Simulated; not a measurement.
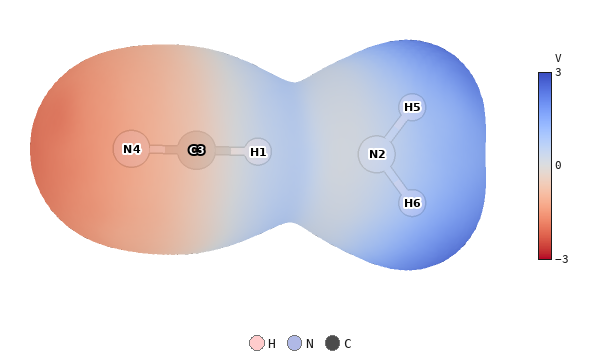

Figure. HCN···NH2 (doublet). The electrostatic potential painted on the density surface at 0.002 e/bohr³, seen at a tilt; the colour scale runs from red (negative) to blue (positive).

The product side of a reaction path; geometry: PBE0-D4/def2-TZVP.

All numbers below come from an electronic-structure code, UKS PBE0-D4/def2-TZVPP.

```tsv
atom	x (Å)	y (Å)	z (Å)
H	-0.0830	0.5822	-0.3885
N	0.1625	-1.1474	0.7687
C	-0.2092	1.4754	-0.9874
N	-0.3428	2.4214	-1.6218
H	0.9642	-1.4030	1.3534
H	-0.4919	-1.9287	0.8757
```

Q: Describe the electrostatic potential map.

A: The most negative region (about −1.9 V) lies over N4, the most positive (about +2.4 V) over H5 and H6. N4 is a likely acceptor of a hydrogen bond.

The PBE0-D4/def2-TZVPP run behind this (6 atoms in its input) took 2.8 s on 2 threads of Arm Neoverse N1. The host was shared, so the time is rough. The program was a development build.
